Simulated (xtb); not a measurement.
# AlSiH3OF2 (SMILES [F][Al]([F])[O][SiH3]) at GFN1-xTB

What is the vertical singlet–triplet gap of AlSiH3OF2 at GFN1-xTB? 

Program for the calculation: xtb 6.7.1.

18 further runs of the same task are left out: 18 set aside as unsound or not needed.

### Step 1. The molecule

AlSiH3OF2: 8 atoms, total charge 0, spin state singlet. As SMILES, `[F][Al]([F])[O][SiH3]`. The shape is that of a PBE0-D4/def2-TZVP optimisation.

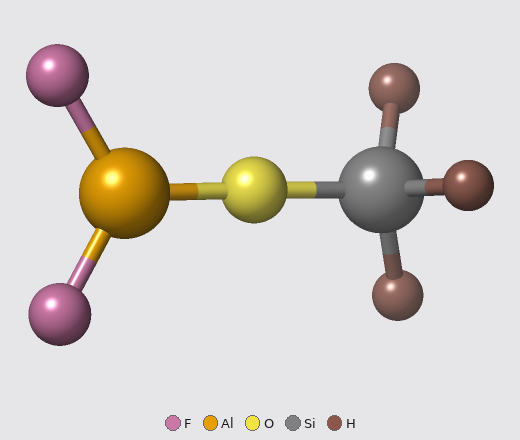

Viewed from a chosen angle; fluorine pink, aluminium amber, oxygen yellow, silicon grey, hydrogen brown.

### Step 2. Energy and gradient at GFN1-xTB

Contents of mol.xyz:

```xyz
8

F      1.80480000    -1.72410000     1.72040000
Al     0.79200000    -1.59530000     0.44460000
F      0.48750000    -2.94320000    -0.42770000
O      0.09720000    -0.14480000     0.04830000
Si    -0.61050000     1.26380000    -0.36520000
H     -0.89120000     2.06020000     0.85660000
H     -1.88590000     0.99560000    -1.07770000
H      0.29820000     2.03060000    -1.25520000
```

The run is started by

```console
xtb mol.xyz --gfn 1 --chrg 0 --grad > xtb.out 2> xtb.err
```

The log of the run:

```text
* xtb version 6.7.1
[...]
          :  # basis functions                  38          :
[...]
          :  # electrons                        30          :
[...]
          :  Hamiltonian                  GFN1-xTB          :
[...]
          :  net charge                          0          :
          :  unpaired electrons                  0          :
[...]
   *** convergence criteria satisfied after 10 iterations ***
[...]
         ::                     SUMMARY                     ::
         :::::::::::::::::::::::::::::::::::::::::::::::::::::
         :: total energy             -20.012838096086 Eh    ::
         :: gradient norm              0.029989749027 Eh/a0 ::
         :: HOMO-LUMO gap              3.565210165560 eV    ::
         ::.................................................::
         :: SCC energy               -20.082201054899 Eh    ::
         :: -> electrostatic           0.071919021983 Eh    ::
         :: repulsion energy           0.071366734830 Eh    ::
         :: dispersion energy         -0.002003776016 Eh    ::
         :: halogen bond corr.         0.000000000000 Eh    ::
         :: add. restraining           0.000000000000 Eh    ::
         :: total charge              -0.000000000000 e     ::
         :::::::::::::::::::::::::::::::::::::::::::::::::::::
[...]
        15        2.0000           -0.4584667             -12.4755 (HOMO)
        16                         -0.3274477              -8.9103 (LUMO)
[...]
     #   Z sym  total        # sym  WBO       # sym  WBO       # sym  WBO
 ---------------------------------------------------------------------------
     1   9 F    1.219 --     2 Al   1.127
     2  13 Al   3.506 --     1 F    1.127     3 F    1.127     4 O    1.052
                             5 Si   0.134
     3   9 F    1.218 --     2 Al   1.127
     4   8 O    2.489 --     5 Si   1.346     2 Al   1.052
     5  14 Si   4.254 --     4 O    1.346     6 H    0.917     7 H    0.917
                             8 H    0.915     2 Al   0.134
     6   1 H    0.990 --     5 Si   0.917
     7   1 H    0.990 --     5 Si   0.917
     8   1 H    0.990 --     5 Si   0.915
 ---------------------------------------------------------------------------
[...]
          | TOTAL ENERGY              -20.012838096086 Eh   |
          | GRADIENT NORM               0.029989749027 Eh/α |
          | HOMO-LUMO GAP               3.565210165560 eV   |
           -------------------------------------------------
[...]
```

Standard error:

```text
normal termination of xtb
```

Run time: 0.038 s. Hardware: 1 thread of Intel Xeon Platinum 8488C (Sapphire Rapids), shared host.

### Step 3. The triplet at the same level

Contents of struc.xyz:

```xyz
8
start
F      1.804800    -1.724100     1.720400
Al     0.792000    -1.595300     0.444600
F      0.487500    -2.943200    -0.427700
O      0.097200    -0.144800     0.048300
Si    -0.610500     1.263800    -0.365200
H     -0.891200     2.060200     0.856600
H     -1.885900     0.995600    -1.077700
H      0.298200     2.030600    -1.255200
```

The run is started by

```console
xtb struc.xyz -u 2 --gfn 1 --grad | tee out.txt
```

The log of the run:

```text
* xtb version 6.7.1
[...]
          :  # basis functions                  38          :
[...]
          :  # electrons                        30          :
[...]
          :  Hamiltonian                  GFN1-xTB          :
[...]
          :  net charge                          0          :
          :  unpaired electrons                  2          :
[...]
   *** convergence criteria satisfied after 37 iterations ***
[...]
         ::                     SUMMARY                     ::
         :::::::::::::::::::::::::::::::::::::::::::::::::::::
         :: total energy             -19.832330138040 Eh    ::
         :: gradient norm              0.154786110972 Eh/a0 ::
         :: HOMO-LUMO gap              2.228457259155 eV    ::
         ::.................................................::
         :: SCC energy               -19.901693096853 Eh    ::
         :: -> electrostatic           0.068973112666 Eh    ::
         :: repulsion energy           0.071366734830 Eh    ::
         :: dispersion energy         -0.002003776016 Eh    ::
         :: halogen bond corr.         0.000000000000 Eh    ::
         :: add. restraining           0.000000000000 Eh    ::
         :: total charge               0.000000000000 e     ::
         :::::::::::::::::::::::::::::::::::::::::::::::::::::
[...]
        16        1.0000           -0.2775848              -7.5535 (HOMO)
        17                         -0.1956905              -5.3250 (LUMO)
[...]
     #   Z sym  total        # sym  WBO       # sym  WBO       # sym  WBO
 ---------------------------------------------------------------------------
     1   9 F    0.963 --     2 Al   0.890
     2  13 Al   2.702 --     1 F    0.890     3 F    0.890     4 O    0.731
                             5 Si   0.166
     3   9 F    0.963 --     2 Al   0.890
     4   8 O    2.424 --     5 Si   1.632     2 Al   0.731
     5  14 Si   4.155 --     4 O    1.632     8 H    0.773     6 H    0.770
                             7 H    0.770     2 Al   0.166
     6   1 H    0.813 --     5 Si   0.770
     7   1 H    0.813 --     5 Si   0.770
     8   1 H    0.816 --     5 Si   0.773
 ---------------------------------------------------------------------------
[...]
          | TOTAL ENERGY              -19.832330138040 Eh   |
          | GRADIENT NORM               0.154786110972 Eh/α |
          | HOMO-LUMO GAP               2.228457259155 eV   |
           -------------------------------------------------
[...]
```

Standard error:

```text
normal termination of xtb
```

Wall time 0.043 s (1 thread of Intel Xeon Platinum 8488C (Sapphire Rapids), shared host).

### Step 4. Results

Level: GFN1-xTB.

| quantity | value |
| --- | --- |
| singlet: total energy | -20.01284 Eh |
| singlet: dipole moment | 0.85 D |
| singlet: HOMO energy | -12.48 eV |
| singlet: LUMO energy | -8.91 eV |
| singlet: HOMO–LUMO gap | 3.57 eV |
| singlet: dispersion energy | -5.26 kJ/mol |
| singlet: largest force on an atom | 0.886 eV/Å |
| triplet: total energy | -19.83233 Eh |
| triplet: dipole moment | 7.54 D |
| triplet: HOMO energy (partly filled) | -7.55 eV |
| triplet: LUMO energy | -5.33 eV |
| triplet: dispersion energy | -5.26 kJ/mol |
| triplet: largest force on an atom | 6.281 eV/Å |
| vertical energy of the triplet above the singlet | 4.912 eV |

**Reading.** The method runs without spin polarisation, so open shells lack the exchange term that lowers high spin: such gaps come out too high and can have the wrong sign. The largest force (singlet) is 0.89 eV/Å: the shape isn't a stationary point for this species at this level. At this shape the triplet lies 4.91 eV (474 kJ/mol) above the singlet.
